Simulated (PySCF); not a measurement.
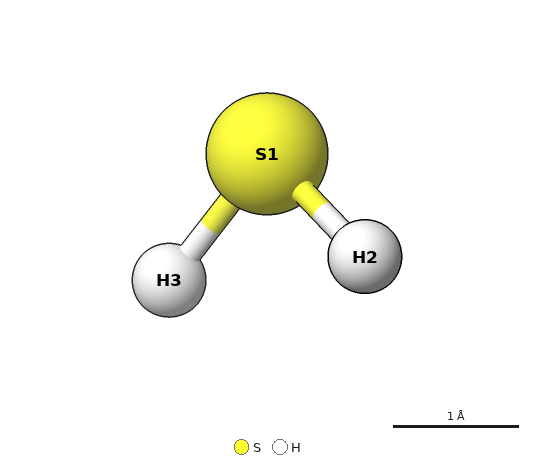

Atoms carry their numbers in the input. The computed structure is the end point of a PBE0-D4/def2-TZVP optimisation. No frequency run is at hand to confirm it as a minimum.

Estimate the angles H2–S1–H3.

```json
{"angle": "H2–S1–H3", "degrees": "92.3"}
```

Time and hardware: the PBE0-D4/def2-TZVP relaxation behind this (3 atoms in its input) took 2.2 s on 4 threads of Arm Neoverse V2. The host was shared, so the time is rough.
